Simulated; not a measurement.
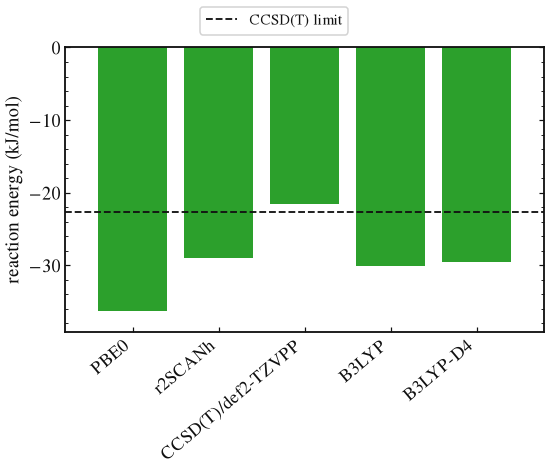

Electronic reaction energy of ZnN₂H₄ ([NH2][Zn][NH2]) + AlH₂F ([F][AlH2]) → ZnAlNH₃F ([NH2][Zn][AlH][F]) + NH₃ (N) (SMILES in brackets) at several levels (functionals in def2-TZVPP unless a basis is named), isolated molecules at PBE0-D4 triple-zeta geometries, minima by their frequencies, no zero-point or thermal terms. The line is frozen-core CCSD(T) at the basis limit (MP2 extrapolated from triple and quadruple zeta, plus CCSD(T) less MP2 in a smaller set). Choice of cores on heavy atoms: Zn/Cu 3s3p. No dispersion term is added to PBE0, r2SCANh and B3LYP. The distance of CCSD(T)/def2-TZVPP to the limit includes basis error.

What do zero-point energy and temperature add?

Zero-point change 8.7 kJ/mol; at 298.15 K and 1 bar the CCSD(T) limit plus thermal terms gives an enthalpy of reaction of −10.3 and a free energy of −15.9 kJ/mol (harmonic PBE0-D4 modes, ideal gas).

What range do the values span, the line included?

From −36.2 kJ/mol (PBE0) to −21.6 kJ/mol (CCSD(T)/def2-TZVPP).

Caveats: no scalar relativity up to krypton; one conformer of each flexible molecule.
